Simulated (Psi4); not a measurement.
Single-point calculation, with input and output: GeHF$_{3}$

The run: single-point calculation of GeHF$_{3}$, SMILES [F][GeH]([F])[F]. Method and program: wB97X-D/def2-SVP, RKS (Psi4 1.11).

The geometry comes from this level: PBE0-D4/def2-TZVP.

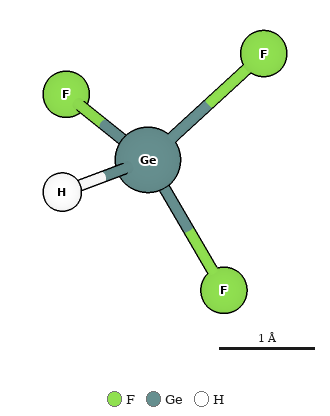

Fig. 1: The structure as given in the input (ball-and-stick view, seen at a tilt). Sticks mark near contacts. Bond lengths as drawn: F–Ge 1.71 Å and Ge–H 1.52 Å.

**The input (input.dat)**
```
memory 1.6 GB

molecule {
  F     -0.47205359    -1.38724795     2.80246384
  Ge     0.18065782    -0.01644062    -0.04403062
  F     -1.27197465     2.86425789    -0.02135391
  F     -1.33811507    -1.78390146    -2.27523025
  H      2.99559385     0.18387035    -0.53989475
  units bohr
  symmetry c1
}

set {
  basis def2-SVP
}

e_tot, wfn = energy("wb97x-d", return_wfn=True)
print_variables()
```

Machine: 1 thread of Intel Xeon (Granite Rapids), 64 GiB of memory available, shared host.

Launched with:
```bash
psi4 input.dat output.dat -n 1
```

**Log**
```
Psi4 1.11 release

   => Loading Basis Set <=

    Name: DEF2-SVP
    Role: ORBITAL
    Keyword: BASIS

   => WB97X-D: Empirical Dispersion <=

    Chai and Head-Gordon Dispersion Correction

        s6 =       1.000000

         ---------------------------------------------------------
                                   SCF
                              RKS Reference
                        1 Threads,   1525 MiB Core
         ---------------------------------------------------------

  ==> Geometry <==

    Molecular point group: c1
    Full point group: C1

    Geometry (in Bohr), charge = 0, multiplicity = 1:

       Center              X                  Y                   Z               Mass
    ------------   -----------------  -----------------  -----------------  -----------------
         F           -0.152306917387    -1.335244988924     2.758408307811    18.998403162730
         GE           0.500404492613     0.035562341076    -0.088086152189    73.921177761000
         F           -0.952227977387     2.916260851076    -0.065409442189    18.998403162730
         F           -1.018368397387    -1.731898498924    -2.319285782189    18.998403162730
         H            3.315340522613     0.235873311076    -0.583950282189     1.007825032230

  Running in c1 symmetry.

  Rotational constants: A =      0.19187  B =      0.19186  C =      0.11872 [cm^-1]
  Rotational constants: A =   5752.20727  B =   5751.95554  C =   3559.20924 [MHz]
  Nuclear repulsion =  331.339371819640235

  Charge       = 0
  Multiplicity = 1
  Electrons    = 60
  Nalpha       = 30
  Nbeta        = 30

  ==> Algorithm <==

  SCF Algorithm Type is DF.
  DIIS enabled.
  MOM disabled.
  Fractional occupation disabled.
  Guess Type is SAD.
  Energy threshold   = 1.00e-06
  Density threshold  = 1.00e-06
  Integral threshold = 1.00e-12

  ==> Primary Basis <==

  Basis Set: DEF2-SVP
    Blend: DEF2-SVP
    Number of shells: 33
    Number of basis functions: 79
    Number of Cartesian functions: 85
    Spherical Harmonics?: true
    Max angular momentum: 2

  ==> DFT Potential <==

   => LibXC <=

    Version 7.1.2

   => Composite Functional: WB97X-D <=

    wB97X-D Hyb-GGA Exchange-Correlation Functional

    Deriv               =              1
    GGA                 =           TRUE
    Meta                =          FALSE

    Exchange Hybrid     =           TRUE
    MP2 Hybrid          =          FALSE

   => Exchange-Correlation Functionals <=

    1.0000   wB97X-D range-separated functional

   => Exact (HF) Exchange <=

    0.7780            HF,LR [omega = 0.2000]
    0.2220               HF

   => LibXC Density Thresholds  <==

    XC_HYB_GGA_XC_WB97X_D:  1.00E-14

   => Molecular Quadrature <=

    Radial Scheme          =       TREUTLER
    Pruning Scheme         =           NONE
    Nuclear Scheme         =       TREUTLER

    Blocking Scheme        =         OCTREE
    BS radius alpha        =              1
    Pruning alpha          =              1
    Radial Points          =             75
    Spherical Points       =            302
    Total Points           =         108969
    Total Blocks           =            889
    Max Points             =            256
    Max Functions          =             77
    Weights Tolerance      =       1.00E-15

   => Loading Basis Set <=

    Name: (DEF2-SVP AUX)
    Role: JKFIT
    Keyword: DF_BASIS_SCF

  ==> Integral Setup <==

  DFHelper Memory: AOs need 0.074 GiB; user supplied 0.939 GiB.
  SCF_SUBTYPE=INCORE selected. In-core MEM_DF algorithm will be used.
  Using in-core AOs.

  ==> MemDFJK: Density-Fitted J/K Matrices <==

    J tasked:                   Yes
    K tasked:                   Yes
    wK tasked:                  Yes
    Omega:                2.000E-01
    Memory [MiB]:               961
    Algorithm:                 Core
    Schwarz Cutoff:           1E-12
    Mask sparsity (%):       1.9869
    Fitting Condition:        1E-10

   => Auxiliary Basis Set <=

  Basis Set: (DEF2-SVP AUX)
    Blend: DEF2-UNIVERSAL-JKFIT
    Number of shells: 141
    Number of basis functions: 515
    Number of Cartesian functions: 670
    Spherical Harmonics?: true
    Max angular momentum: 5

  Cached 100.0% of DFT collocation blocks in 0.179 [GiB].

  Minimum eigenvalue in the overlap matrix is 3.3228980938E-02.
  Reciprocal condition number of the overlap matrix is 9.6775997327E-03.
    Using symmetric orthogonalization.

  ==> Pre-Iterations <==

  SCF Guess: Superposition of Atomic Densities via on-the-fly atomic UHF (no occupation information).

   -------------------------
    Irrep   Nso     Nmo
   -------------------------
     A         79      79
   -------------------------
    Total      79      79
   -------------------------

  ==> Iterations <==

                           Total Energy        Delta E     RMS |[F,P]|

   @DF-RKS iter SAD: -2372.96486812065768   -2.37296e+03   0.00000e+00
   @DF-RKS iter   1: -2375.65507083037937   -2.69020e+00   2.89128e-02 DIIS/ADIIS
   @DF-RKS iter   2: -2375.50347858455916    1.51592e-01   3.62945e-02 DIIS/ADIIS
   @DF-RKS iter   3: -2376.71665303475038   -1.21317e+00   1.26691e-03 DIIS/ADIIS
   @DF-RKS iter   4: -2376.71754307301171   -8.90038e-04   1.15868e-03 DIIS/ADIIS
   @DF-RKS iter   5: -2376.72014695312100   -2.60388e-03   5.93028e-05 DIIS
   @DF-RKS iter   6: -2376.72016014791507   -1.31948e-05   7.62534e-06 DIIS
   @DF-RKS iter   7: -2376.72016051937499   -3.71460e-07   1.62311e-06 DIIS
   @DF-RKS iter   8: -2376.72016053492871   -1.55537e-08   2.48483e-07 DIIS
  Energy and wave function converged.

  ==> Post-Iterations <==

   Electrons on quadrature grid:
      Ntotal   =   60.0000175587 ; deviation = 1.756e-05

    Orbital Energies [Eh]
    ---------------------

    Doubly Occupied:

       1A   -399.054119     2A    -50.022268     3A    -44.534352
       4A    -44.534349     5A    -44.533451     6A    -24.819667
       7A    -24.819582     8A    -24.819551     9A     -6.435066
      10A     -4.602763    11A     -4.602750    12A     -4.598955
      13A     -1.430751    14A     -1.430728    15A     -1.415575
      16A     -1.411908    17A     -1.411906    18A     -1.282282
      19A     -1.244142    20A     -1.244098    21A     -0.697306
      22A     -0.581423    23A     -0.581393    24A     -0.578527
      25A     -0.526931    26A     -0.526919    27A     -0.511816
      28A     -0.511786    29A     -0.503691    30A     -0.483976

    Virtual:

      31A      0.057832    32A      0.102869    33A      0.102891
      34A      0.186247    35A      0.239230    36A      0.385659
      37A      0.416479    38A      0.416491    39A      0.512089
      40A      0.514663    41A      0.514671    42A      0.723030
      43A      0.723041    44A      0.879684    45A      1.255713
      46A      1.255720    47A      1.281269    48A      1.289643
      49A      1.289655    50A      1.312852    51A      1.398266
      52A      1.398283    53A      1.455010    54A      1.626053
      55A      1.626066    56A      1.767059    57A      1.767079
      58A      1.889169    59A      1.914159    60A      2.302067
      61A      2.302114    62A      2.451141    63A      2.451163
      64A      2.602505    65A      3.102114    66A      3.133580
      67A      3.133601    68A      3.143164    69A      3.146094
      70A      3.146103    71A      3.155622    72A      3.191095
      73A      3.191148    74A      3.278157    75A      3.344867
      76A      3.344889    77A      3.431275    78A      3.662558
      79A      3.662789

    Final Occupation by Irrep:
              A
    DOCC [    30 ]
    NA   [    30 ]
    NB   [    30 ]

  @DF-RKS Final Energy: -2376.72016053492871

   => Energetics <=

    Nuclear Repulsion Energy =            331.3393718196402347
    One-Electron Energy =               -3972.4759012823647026
    Two-Electron Energy =                1346.1940145845837833
    DFT Exchange-Correlation Energy =     -81.7765578188410842
    Empirical Dispersion Energy =          -0.0010878379469682
    VV10 Nonlocal Energy =                  0.0000000000000000
    Total Energy =                      -2376.7201605349287092

Computation Completed

Properties will be evaluated at   0.000000,   0.000000,   0.000000 [a0]

Properties computed using the SCF density matrix

 Multipole Moments:

 ------------------------------------------------------------------------------------
     Multipole            Electronic (a.u.)      Nuclear  (a.u.)        Total (a.u.)
 ------------------------------------------------------------------------------------

 L = 1.  Multiply by 2.5417464519 to convert [e a0] to [Debye]
 Dipole X            :          0.7400974            0.2221547            0.9622521
 Dipole Y            :          0.0523632            0.0159245            0.0682877
 Dipole Z            :         -0.1299025           -0.0392894           -0.1691919
 Magnitude           :                                                    0.9793969

 ------------------------------------------------------------------------------------

	total time  =          3 seconds =       0.05 minutes

  Variable Map:
  ----------------------------------------------------------------------------
  "CURRENT ENERGY"                       =>   -2376.720160534929
  "CURRENT REFERENCE ENERGY"             =>   -2376.720160534929
  "DD SOLVATION ENERGY"                  =>       0.000000000000
  "DFT FUNCTIONAL TOTAL ENERGY"          =>   -2376.719072696982
  "DFT TOTAL ENERGY"                     =>   -2376.720160534929
  "DFT VV10 ENERGY"                      =>       0.000000000000
  "DFT XC ENERGY"                        =>     -81.776557818841
  "DISPERSION CORRECTION ENERGY"         =>      -0.001087837947
  "GRID ELECTRONS ALPHA"                 =>      30.000008779366
  "GRID ELECTRONS BETA"                  =>      30.000008779366
  "GRID ELECTRONS TOTAL"                 =>      60.000017558732
  "NUCLEAR REPULSION ENERGY"             =>     331.339371819640
  "ONE-ELECTRON ENERGY"                  =>   -3972.475901282365
  "PCM POLARIZATION ENERGY"              =>       0.000000000000
  "PE ENERGY"                            =>       0.000000000000
  "SCF ITERATION ENERGY"                 =>   -2376.720160534929
  "SCF ITERATIONS"                       =>       8.000000000000
  "SCF TOTAL ENERGY"                     =>   -2376.720160534929
  "TWO-ELECTRON ENERGY"                  =>    1346.194014584584
  "WB97X-D DISPERSION CORRECTION ENERGY" =>      -0.001087837947
  "XC GRID RADIAL POINTS"                =>      75.000000000000
  "XC GRID SPHERICAL POINTS"             =>     302.000000000000
  "XC GRID TOTAL POINTS"                 =>  108969.000000000000

  Array Variable Map:
  ----------------------------------------------------------------------------
  "CURRENT DIPOLE"                       =>       0.962252085102 ... -0.169191919529 1 by 3
  "SCF DIPOLE"                           =>       0.962252085102 ... -0.169191919529 1 by 3
  "SCF TOTAL ENERGIES"                   =>   -2372.964868120658 ... -2376.720160534929 1 by 9

    Psi4 run time: 0:00:02.65
```

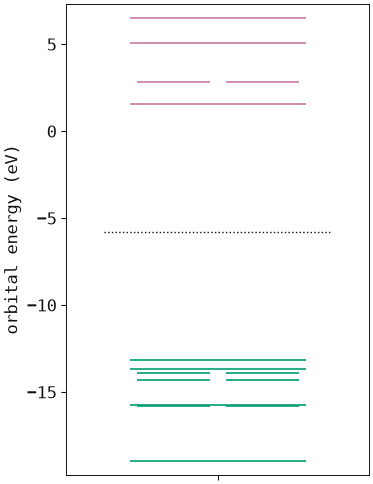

Fig. 2: Orbital energies near the frontier; the dotted line parts filled from empty levels, and levels within 0.02 eV of each other stand side by side. Highest filled −13.17 eV, lowest empty 1.57 eV, 14.74 eV apart.

**Results in brief**

```tsv
quantity	value
outcome	converged
total energy	−2376.720161 hartree
dispersion energy	−0.001088 hartree
basis functions	79
HOMO	−13.17 eV
LUMO	1.57 eV
dipole moment	2.49 D
wall time	3.6 s
peak memory	0.47 GiB
```
